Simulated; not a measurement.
**PbSe2 (fluorite type): testing the settings of optics runs**

Which of these optics inputs for PbSe2 (fluorite type) end well? Each is run as it stands.

Method: plane waves, PAW; the settings change from run to run, as each input shows.

1 further run of the same task is left out (it didn't finish). Runs told in other sessions of the task aren't counted.

## 1. The system as given

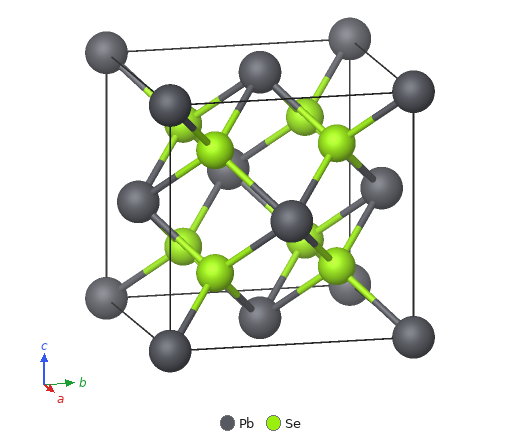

Start, viewed slightly off an axis; lead dark grey, selenium green. Atoms on the faces are drawn again on the opposite ones. The cell drawn here is the conventional one.

Coordinates:

```
Pb Se
1.0
     0.00000    3.53633    3.53633
     3.53633    0.00000    3.53633
     3.53633    3.53633    0.00000
Pb Se
1 2
Direct
  0.00000 0.00000 0.00000
  0.25000 0.25000 0.25000
  0.75000 0.75000 0.75000
```

The cell was relaxed beforehand with r2SCAN; those runs aren't shown. No run includes spin-orbit coupling, which matters for Pb.

For scale, an earlier run with the standard settings (PBE, 6×6×6, gaussian width 0.1 eV, scissors 0 eV) gave tallest peak of ε₂: 186.7 at 0.30 eV.

## 2. Run 1

File input.yaml:

```yaml
crystal:
  lattice:
    - [0.0, 3.5363334643, 3.5363334643]
    - [3.5363334643, 0.0, 3.5363334643]
    - [3.5363334643, 3.5363334643, 0.0]
  atoms:
    - { symbol: Pb, position: [0.0, 0.0, 0.0] }
    - { symbol: Se, position: [0.25, 0.25, 0.25] }
    - { symbol: Se, position: [0.75, 0.75, 0.75] }
kpoints:
  mp_grid: { grid: [1, 1, 1] }
hamiltonian:
  xc: pbesol
scf:
  occupations: { method: fermi_dirac, width: 0.02 }
output:
  optics:
    e_range: [2, 20]
    de: 0.2
    sigma: 0.05
    scissors: 0
    scheme: fermi_dirac
    drude_damping: 0.2
    bands: { spectra_wanted_up_to: 20 }
```

Command:

```console
dft run input.yaml --threads 4 --pin off --max-ram 3686MiB --backend cpu --events-out ev --progress --plain --runs-dir out
```

Standard output:

```text
Warning: RAYON_NUM_THREADS=4 ignored (pool sized by the plan → 4); use --threads N
Engine: dft, aarch64-unknown-linux-gnu
Pseudopotentials: kind: paw
Pseudopotential: Pb, paw, valence charge 14, recommended cutoff 420 eV (normal), Pb.paw
Pseudopotential: Se, paw, valence charge 16, recommended cutoff 420 eV (normal), Se.paw
Functional definition: PBEsol
  exchange = pbesol_x
  correlation = pbesol_c
Crystal: 3 atoms, lattice volume = 88.448 Å³
Basis set: ecut = 420 eV, 1759 PW (Γ)
Bands: 28, of which v1, the nominal top of the filled ones, is band 23 counted from 1 (22 counted from 0)
Symmetry: 48 space group operations
Space group: Fm-3m (ITA 225), of the structure as read, at distance tolerance 4.5e-5 Å
k-points: 1
Non-local potential: Pb, projectors of the file, l = 0: 2, l = 1: 2, l = 2: 2, l = 3: 2
Non-local potential: Se, projectors of the file, l = 0: 2, l = 1: 2, l = 2: 3, l = 3: 1
PAW form: soft (Blöchl's): semilocal exchange-correlation on the pseudo side does not see the compensation charge
PAW frozen core: Pb, regenerated for the run's functional, and the local potential with it (the file was generated under x = pbe(κ = 0.804, μ = 0.2195149727645171), c = pbe(β = 0.06672455060314922))
PAW frozen core: Se, regenerated for the run's functional, and the local potential with it (the file was generated under x = pbe(κ = 0.804, μ = 0.2195149727645171), c = pbe(β = 0.06672455060314922))
PAW one-centre angular grid: Pb, 590 points (default); XC on 64 Gauss nodes
PAW one-centre angular grid: Se, 590 points (default); XC on 64 Gauss nodes
Initial density: superposition of atomic densities (neutral atoms: chi_scale 0, normalization atom), corrected by the library's trained network
Initial wavefunctions: pseudopotential atomic-orbital guess
Functional: x = pbesol(κ = 0.804, μ = 0.12345679012345678), c = pbesol(β = 0.046)
SCF iter   1: F=—  HF=-22598.413582 eV  |F-HF|=—  |Δ(HF+E_count)|=         —  Δρ=1.29e-2  dr2=2.82e-1  ethr=1.77e-3  ⟨swp⟩=7.0  Hψ=117  notcnv=0
preconditioner: auto → LDOS  [insulator: Δε(μ)=3.398 eV  Ē_g=11.995 eV  σ=0.020 eV  W_gap=0.67  n_scr=14 (ndim 8)  ℏωp=20.1 eV  f_vac=0.096  D(μ)=66.67/eV (n_scr^D=2420)  ε∞_Penn≈3.8  β→1.0]
SCF iter   2: F=—  HF=-22598.340851 eV  |F-HF|=—  |Δ(HF+E_count)|=   7.27e-2  Δρ=6.80e-3  dr2=6.04e-2  ethr=6.14e-4  ⟨swp⟩=2.0  Hψ=46  notcnv=0
SCF iter   3: F=—  HF=-22598.364672 eV  |F-HF|=—  |Δ(HF+E_count)|=   2.38e-2  Δρ=4.17e-3  dr2=1.54e-2  ethr=1.31e-4  ⟨swp⟩=2.0  Hψ=46  notcnv=0
SCF iter   4: F=—  HF=-22598.363420 eV  |F-HF|=—  |Δ(HF+E_count)|=   1.25e-3  Δρ=1.45e-3  dr2=1.33e-3  ethr=3.36e-5  ⟨swp⟩=3.0  Hψ=56  notcnv=0
SCF iter   5: F=—  HF=-22598.366545 eV  |F-HF|=—  |Δ(HF+E_count)|=   3.13e-3  Δρ=6.38e-4  dr2=5.42e-4  ethr=2.89e-6  ⟨swp⟩=2.0  Hψ=56  notcnv=0
SCF iter   6: F=—  HF=-22598.366595 eV  |F-HF|=—  |Δ(HF+E_count)|=   4.95e-5  Δρ=4.94e-4  dr2=3.56e-4  ethr=1.18e-6  ⟨swp⟩=3.0  Hψ=53  notcnv=0
SCF iter   7: F=—  HF=-22598.366643 eV  |F-HF|=—  |Δ(HF+E_count)|=   4.87e-5  Δρ=3.86e-4  dr2=3.09e-4  ethr=7.73e-7  ⟨swp⟩=2.0  Hψ=29  notcnv=0
SCF iter   8: F=—  HF=-22598.366586 eV  |F-HF|=—  |Δ(HF+E_count)|=   5.76e-5  Δρ=3.38e-4  dr2=1.87e-4  ethr=6.71e-7  ⟨swp⟩=2.0  Hψ=46  notcnv=0
SCF iter   9: F=—  HF=-22598.366565 eV  |F-HF|=—  |Δ(HF+E_count)|=   2.05e-5  Δρ=1.78e-4  dr2=3.99e-5  ethr=4.06e-7  ⟨swp⟩=3.0  Hψ=50  notcnv=0
SCF iter  10: F=—  HF=-22598.366599 eV  |F-HF|=—  |Δ(HF+E_count)|=   3.36e-5  Δρ=3.07e-5  dr2=3.13e-7  ethr=8.67e-8  ⟨swp⟩=2.0  Hψ=49  notcnv=0
SCF iter  11: F=—  HF=-22598.366586 eV  |F-HF|=—  |Δ(HF+E_count)|=   1.27e-5  Δρ=6.92e-6  dr2=1.68e-8  ethr=6.80e-10  ⟨swp⟩=2.0  Hψ=52  notcnv=0
SCF iter  12: F=—  HF=-22598.366586 eV  |F-HF|=—  |Δ(HF+E_count)|=   9.80e-8  Δρ=9.23e-7  dr2=5.06e-10  ethr=3.66e-11  ⟨swp⟩=2.0  Hψ=37  notcnv=0
SCF iter  13: F=—  HF=-22598.366586 eV  |F-HF|=—  |Δ(HF+E_count)|=  7.79e-10  Δρ=2.08e-7  dr2=2.82e-11  ethr=1.10e-12  ⟨swp⟩=2.0  Hψ=42  notcnv=0
SCF iter  14: F=-22598.366586 eV  HF=-22598.366586 eV  |F-HF|=0.00e0  |Δ(HF+E_count)|=  1.46e-11  Δρ=5.13e-8  dr2=1.47e-12  ethr=1.00e-12  ⟨swp⟩=3.0  Hψ=80  notcnv=0
SCF 1 converged in 14 iterations: F = -22598.366586 eV  dr2 = 1.47e-12
NSCF: frozen V_eff on 1 k-points
Optics k sum: 0 of 1 k-points
[...]
WARN: output.optics: on 69 of the rows wanted, those up to 20.000 eV, the energy-loss function is not bounded in the bands left out, and is left empty along some axis. In full: what the bands over the 60 summed would add to eps1, eps2 and the energy-loss function is held between a lower and an upper bound (10 Lanczos steps). eps1, eps2 and their loss function (loss_summed_bands) are given on every row as the summed bands alone make them. Along an axis, on a row where the two bounds hold the loss function to about 1 % of the greater of itself and 0.5 % of |1/eps|, its cell (loss_completed) is given, with the completed eps1 and eps2 that it is formed of (a cell that is left empty reads nan in the table and null in the record). The two bounds hold it so along every axis on 22 of the 91 rows up to 20.000 eV; on the other 69, the lowest at 2.000 eV, those cells are left empty along some axis; the steps ended with no row wanted left that a further step could bound, as where the summed bands' own error is too great, or, of a sum inside the cells of its k-points, where these part, or are assumed to part, too far in what the bands left out add (a denser output.optics.nscf_kmesh narrows that). The run works to bound the rows up to 20.000 eV and no higher ones: a peak of the loss function over that energy may be left empty with no warning. To have the run work for it, set output.optics.bands.spectra_wanted_up_to to a higher energy. perfect_screening_sum, loss_f_sum_n_eff and, beside carriers, perfect_screening_limit are those of loss_summed_bands: over the bounded function the two sums would run over rows that are not all bounded, and lack what the bands left out lay past the top of the energy grid. Bounded is said of the bands left out alone, which are those that the basis at basis.ecutwfc holds: it says nothing of that cutoff, of the k-point mesh, of what the sum inside its cells errs by (eps2_relative_error), of the factors of all_electron_strengths, nor of how far the SCF is converged. The bands left out are taken at the k-points, and what their mean over the points' cells stands off that by is in neither bound: what is assumed of it, which the test of a row counts in, is 0.50 % of |eps| at the most among the values given; a lone k-point or star has no spread of its own, and two or three are taken to part by no less than one; an output.optics.nscf_kmesh whose points fall into four stars or more gives its own (unshifted, two points a side of a simple cubic cell, which gave two of 64 atoms their empty rows back, and three of a face- or body-centred one)
SCF converged after 14 iterations
Free energy (F): -22598.366586 eV
Harris-Foulkes:  -22598.366586 eV  (|F-HF|=0.00e0)
Internal energy: -22598.290205 eV  (E = F + TS)
E sigma→0 (E₀):  -22598.328395 eV
Entropy (-TS):   -0.076382 eV (-25.461 meV/atom)
Fermi energy:    6.400782 eV
--- Per-component energies (eV) ---
  E_band       = -832.907996
  E_kinetic    = 533.360363
  E_local      = -6254.769215  (includes V_loc(G=0)·N_el)
  E_nonlocal   = -832.337083
  E_hartree    = 2973.257094
  E_xc         = -427.432913
  E_vxc        = -330.709941  (∫ρ·V_xc dr)
  E_paw        = -13988.577312  (= ΣΔE_a)
  E_vpaw       = 105.034860  (= ΣTr[D̂ρ^β])
  E_aug_tail   = -0.001178  (compensation charges beyond the density's cutoff)
  E_ewald      = -4603.868979
  E_core_change = 2.079017  (= ΣΔE_core)
  E_smearing   = -0.076382  (= −TS)
  E_closure    = 0.000000  (closes the sum)
  Σ components = -22598.366586   (vs F -22598.366586, Δ=0.00e0)
--- Band table (eV) ---
  k-point 0: bands = ["-39.4715", "-39.4715", "-39.4715", "-39.4708", "-39.4708", "-39.4708", "-39.4699", "-39.4699", "-39.4675", "-39.4675", "-8.4768", "-8.4768", "-8.4768", "-8.4657", "-8.4657", "-5.9571", "-3.6689", "1.9022", "5.1866", "5.1866", "5.1866", "6.3869", "6.3869", "6.3869", "9.7431", "9.7431", "9.7431", "13.7651"]
```

Run time: 10 s. Hardware: 4 threads of Arm Neoverse V1, shared host; peak memory 0.58 GiB.

optics.tsv begins:

```
# eps2_relative_error = 0.3754
# drude_weight_relative_error = 0.2455
# drude_damping_ev = 2e-1
# drude_plasma_energy_squared_ev2(xx yy zz xy xz yz) = 24.458488 24.458488 24.458488 -0.000000 0.000000 -0.000000
# drude_plasma_energy_ev(xx yy zz) = 4.945552 4.945552 4.945552
# f_sum_n_eff(xx yy zz) = 24.758350 24.758350 24.758350 of n_electrons = 46.000000
# n_bands = 60
# n_bands_set_by = photon_energy
# valid_up_to_ev = 26.134710
```

The dielectric function from optics.tsv (isotropic), one row in 4 (narrow peaks fall between the rows):

```csv
E (eV),ε₂ xx,ε₁ xx
2.00,2.25,-0.65
2.80,9.08,2.90
3.60,5.06,1.85
4.40,8.04,9.12
5.20,12.96,-7.18
6.00,4.77,-3.84
6.80,2.45,-2.02
7.60,2.91,-2.17
8.40,1.94,-1.14
9.20,2.27,-0.55
10.00,1.97,-0.60
10.80,1.72,-0.88
11.60,1.19,-0.48
12.40,1.52,-0.57
13.20,0.70,-0.58
14.00,0.66,-0.23
14.80,0.65,-0.07
15.60,0.46,0.02
16.40,0.47,0.05
17.20,0.30,0.22
18.00,0.31,0.43
18.80,0.40,0.51
19.60,0.45,0.57
```

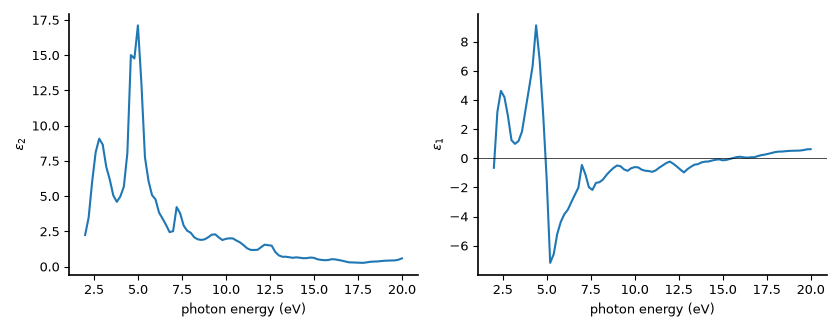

ε₂ and ε₁ against photon energy, from the bands summed.

Tallest peaks of ε₂: 9.1 at 2.80 eV, 15.0 at 4.60 eV, 17.1 at 5.00 eV. The bands are partly filled, so the low end hangs on the mesh and the damping. The program's own estimate of the error of ε₂ is over 5 %, so the mesh doesn't settle this spectrum.

Diagnosis: No error, yet the numbers are spoiled by the input. The mesh is a single k point. To mend it, use a mesh like that of the sound run.

## 3. Run 2

File input.yaml:

```yaml
crystal:
  lattice:
    - [0.0, 3.5363334643, 3.5363334643]
    - [3.5363334643, 0.0, 3.5363334643]
    - [3.5363334643, 3.5363334643, 0.0]
  atoms:
    - { symbol: Pb, position: [0.0, 0.0, 0.0] }
    - { symbol: Se, position: [0.25, 0.25, 0.25] }
    - { symbol: Se, position: [0.75, 0.75, 0.75] }
kpoints:
  mp_grid: { grid: [4, 4, 4] }
hamiltonian:
  xc: pbe
scf:
  occupations: { method: fermi_dirac, width: 0.02 }
output:
  optics:
    e_range: [0, 10]
    de: 0.2
    sigma: 0.15
    scissors: 0
    scheme: gaussian
    drude_damping: 0.1
    bands: { spectra_wanted_up_to: 10 }
  write_density: true
  write_potential: true
  elf: true
  volumetric_format: npy
```

Command:

```console
dft run input.yaml --threads 4 --pin off --max-ram 3686MiB --backend cpu --events-out ev --progress --plain --runs-dir out
```

Standard output:

```text
Warning: RAYON_NUM_THREADS=4 ignored (pool sized by the plan → 4); use --threads N
Engine: dft, aarch64-unknown-linux-gnu
Pseudopotentials: kind: paw
Pseudopotential: Pb, paw, valence charge 14, recommended cutoff 420 eV (normal), Pb.paw
Pseudopotential: Se, paw, valence charge 16, recommended cutoff 420 eV (normal), Se.paw
Functional definition: PBE
  parameter kappa = 0.804
  parameter beta = 0.06672455060314922
  exchange = pbe_x(kappa = kappa, mu = beta*pi^2/3)
  correlation = pbe_c(beta = beta)
Crystal: 3 atoms, lattice volume = 88.448 Å³
Basis set: ecut = 420 eV, 1759 PW (Γ)
Bands: 28, of which v1, the nominal top of the filled ones, is band 23 counted from 1 (22 counted from 0)
Symmetry: 48 space group operations
Space group: Fm-3m (ITA 225), of the structure as read, at distance tolerance 4.5e-5 Å
k-points: 8 of 64
Non-local potential: Pb, projectors of the file, l = 0: 2, l = 1: 2, l = 2: 2, l = 3: 2
Non-local potential: Se, projectors of the file, l = 0: 2, l = 1: 2, l = 2: 3, l = 3: 1
PAW form: soft (Blöchl's): semilocal exchange-correlation on the pseudo side does not see the compensation charge
PAW one-centre angular grid: Pb, 590 points (default); XC on 64 Gauss nodes
PAW one-centre angular grid: Se, 590 points (default); XC on 64 Gauss nodes
Initial density: superposition of atomic densities (neutral atoms: chi_scale 0, normalization atom), corrected by the library's trained network
Initial wavefunctions: pseudopotential atomic-orbital guess
Functional: x = pbe(κ = 0.804, μ = 0.2195149727645171), c = pbe(β = 0.06672455060314922)
SCF iter   1: F=—  HF=-22844.188908 eV  |F-HF|=—  |Δ(HF+E_count)|=         —  Δρ=2.10e-3  dr2=1.96e-3  ethr=1.77e-3  ⟨swp⟩=7.5  Hψ=981  notcnv=0
preconditioner: auto → LDOS  [metal: Δε(μ)=0.018 eV  Ē_g=13.340 eV  σ=0.020 eV  W_gap=0.22  n_scr=14 (ndim 8)  ℏωp=20.1 eV  f_vac=0.096  D(μ)=13.48/eV (n_scr^D=180)  β→1.0]
SCF iter   2: F=—  HF=-22844.188254 eV  |F-HF|=—  |Δ(HF+E_count)|=   6.54e-4  Δρ=5.95e-4  dr2=1.82e-4  ethr=4.26e-6  ⟨swp⟩=2.2  Hψ=510  notcnv=0  defer=3
SCF iter   3: F=—  HF=-22844.188301 eV  |F-HF|=—  |Δ(HF+E_count)|=   4.73e-5  Δρ=3.00e-4  dr2=6.86e-5  ethr=3.95e-7  ⟨swp⟩=2.0  Hψ=436  notcnv=0  defer=3
SCF iter   4: F=—  HF=-22844.188236 eV  |F-HF|=—  |Δ(HF+E_count)|=   6.51e-5  Δρ=4.27e-5  dr2=1.24e-6  ethr=1.49e-7  ⟨swp⟩=2.0  Hψ=405  notcnv=0  defer=3
SCF iter   5: F=—  HF=-22844.188235 eV  |F-HF|=—  |Δ(HF+E_count)|=   9.55e-7  Δρ=1.67e-5  dr2=2.90e-7  ethr=2.69e-9  ⟨swp⟩=2.0  Hψ=405  notcnv=0  defer=3
SCF iter   6: F=—  HF=-22844.188235 eV  |F-HF|=—  |Δ(HF+E_count)|=   1.22e-7  Δρ=4.93e-6  dr2=2.65e-8  ethr=6.31e-10  ⟨swp⟩=2.0  Hψ=405  notcnv=0  defer=3
SCF iter   7: F=—  HF=-22844.188235 eV  |F-HF|=—  |Δ(HF+E_count)|=   1.90e-8  Δρ=1.82e-6  dr2=7.01e-9  ethr=5.76e-11  ⟨swp⟩=2.0  Hψ=283  notcnv=0  defer=3
SCF iter   8: F=—  HF=-22844.188235 eV  |F-HF|=—  |Δ(HF+E_count)|=   1.88e-9  Δρ=6.88e-7  dr2=8.58e-10  ethr=1.52e-11  ⟨swp⟩=2.1  Hψ=273  notcnv=0  defer=3
SCF iter   9: F=—  HF=-22844.188235 eV  |F-HF|=—  |Δ(HF+E_count)|=  3.27e-11  Δρ=2.06e-7  dr2=4.47e-11  ethr=1.87e-12  ⟨swp⟩=2.0  Hψ=322  notcnv=0  defer=3
SCF iter  10: F=-22844.188235 eV  HF=-22844.188235 eV  |F-HF|=0.00e0  |Δ(HF+E_count)|=  4.73e-11  Δρ=4.20e-8  dr2=7.81e-13  ethr=1.00e-12  ⟨swp⟩=4.5  Hψ=552  notcnv=0
SCF 1 converged in 10 iterations: F = -22844.188235 eV  dr2 = 7.81e-13
NSCF: frozen V_eff on 8 k-points
Optics k sum: 0 of 8 k-points
[...]
output.optics: what the bands over the 44 summed would add to eps1, eps2 and the energy-loss function is held between a lower and an upper bound (7 Lanczos steps). eps1, eps2 and their loss function (loss_summed_bands) are given on every row as the summed bands alone make them. Along an axis, on a row where the two bounds hold the loss function to about 1 % of the greater of itself and 0.5 % of |1/eps|, its cell (loss_completed) is given, with the completed eps1 and eps2 that it is formed of (a cell that is left empty reads nan in the table and null in the record). The two bounds hold it so along every axis on all 50 rows up to 10.000 eV. The run works to bound the rows up to 10.000 eV and no higher ones: a peak of the loss function over that energy may be left empty with no warning. To have the run work for it, set output.optics.bands.spectra_wanted_up_to to a higher energy. perfect_screening_sum, loss_f_sum_n_eff and, beside carriers, perfect_screening_limit are those of loss_summed_bands: over the bounded function the two sums would run over rows that are not all bounded, and lack what the bands left out lay past the top of the energy grid. Bounded is said of the bands left out alone, which are those that the basis at basis.ecutwfc holds: it says nothing of that cutoff, of the k-point mesh, of what the sum inside its cells errs by (eps2_relative_error), of the factors of all_electron_strengths, nor of how far the SCF is converged. The bands left out are taken at the k-points, and what their mean over the points' cells stands off that by is in neither bound: the run's estimate of it, which the test of a row counts in, is 0.08 % of |eps| at the most among the values given; where the mean stood off by over 0.5 % the points' spread read 0.1 to 3 times that
SCF converged after 10 iterations
Free energy (F): -22844.188235 eV
Harris-Foulkes:  -22844.188235 eV  (|F-HF|=0.00e0)
Internal energy: -22844.172957 eV  (E = F + TS)
E sigma→0 (E₀):  -22844.180596 eV
Entropy (-TS):   -0.015278 eV (-5.093 meV/atom)
Fermi energy:    7.063932 eV
--- Per-component energies (eV) ---
  E_band       = -858.903634
  E_kinetic    = 522.200685
  E_local      = -6215.718698  (includes V_loc(G=0)·N_el)
  E_nonlocal   = -840.321997
  E_hartree    = 2948.713936
  E_xc         = -427.717008
  E_vxc        = -326.645390  (∫ρ·V_xc dr)
  E_paw        = -14227.459725  (= ΣΔE_a)
  E_vpaw       = 104.155047  (= ΣTr[D̂ρ^β])
  E_aug_tail   = -0.001171  (compensation charges beyond the density's cutoff)
  E_ewald      = -4603.868979
  E_smearing   = -0.015278  (= −TS)
  E_closure    = -0.000000  (closes the sum)
  Σ components = -22844.188235   (vs F -22844.188235, Δ=0.00e0)
--- Band table (eV; the first three rows and the last of 8) ---
  k-point 0: bands = ["-40.0674", "-40.0674", "-40.0674", "-40.0667", "-40.0667", "-40.0667", "-40.0661", "-40.0661", "-40.0638", "-40.0638", "-9.0657", "-9.0657", "-9.0657", "-9.0249", "-9.0249", "-6.2190", "-4.0176", "1.6219", "4.9929", "4.9929", "4.9929", "6.1599", "6.1599", "6.1599", "9.6301", "9.6301", "9.6301", "13.7075"]
  k-point 1: bands = ["-40.0673", "-40.0673", "-40.0673", "-40.0668", "-40.0668", "-40.0668", "-40.0658", "-40.0658", "-40.0641", "-40.0641", "-9.0852", "-9.0609", "-9.0609", "-9.0245", "-9.0245", "-5.8703", "-4.2300", "0.6632", "4.6673", "4.7874", "4.7874", "5.9404", "5.9404", "7.3339", "10.3828", "10.3828", "10.5217", "14.9138"]
  k-point 2: bands = ["-40.0671", "-40.0670", "-40.0670", "-40.0670", "-40.0670", "-40.0670", "-40.0650", "-40.0650", "-40.0650", "-40.0650", "-9.1066", "-9.0570", "-9.0570", "-9.0232", "-9.0232", "-5.0162", "-4.9622", "-0.0899", "4.6430", "4.6430", "4.7307", "5.6846", "5.6846", "7.6800", "11.5057", "11.5057", "12.6547", "14.1768"]
  k-point 7: bands = ["-40.0672", "-40.0672", "-40.0670", "-40.0670", "-40.0669", "-40.0668", "-40.0656", "-40.0656", "-40.0643", "-40.0643", "-9.0882", "-9.0882", "-9.0461", "-9.0278", "-9.0223", "-4.8077", "-4.8077", "-0.9996", "3.0660", "4.9190", "4.9190", "6.4973", "7.6273", "7.6896", "11.2566", "11.8299", "11.8299", "14.6765"]
```

Run time: 7.5 s. Hardware: 4 threads of Arm Neoverse V1, shared host; peak memory 0.67 GiB.

From the head of optics.tsv:

```
# eps2_relative_error = 0.0053
# drude_weight_relative_error = 0.0101
# drude_damping_ev = 1e-1
# drude_plasma_energy_squared_ev2(xx yy zz xy xz yz) = 23.846806 23.846806 23.846806 -0.000000 -0.000000 -0.000000
# drude_plasma_energy_ev(xx yy zz) = 4.883319 4.883319 4.883319
# f_sum_n_eff(xx yy zz) = 19.244441 19.244441 19.244441 of n_electrons = 46.000000
# n_bands = 44
# n_bands_set_by = photon_energy
# valid_up_to_ev = 17.118515
```

The dielectric function from optics.tsv (isotropic), one row in 4 (narrow peaks fall between the rows):

```
E (eV)   ε₂ xx    ε₁ xx
  0.20  396.88  -363.91
  1.00    6.62   -31.84
  1.80    2.18    -4.36
  2.60    7.69     5.31
  3.40    5.76     0.82
  4.20    5.03     5.64
  5.00   16.57     1.54
  5.80    5.40    -4.83
  6.60    2.90    -2.88
  7.40    3.66    -0.60
  8.20    2.32    -1.34
  9.00    2.00    -0.45
  9.80    2.09    -0.67
```

(Part 1 of 2 ends here.)
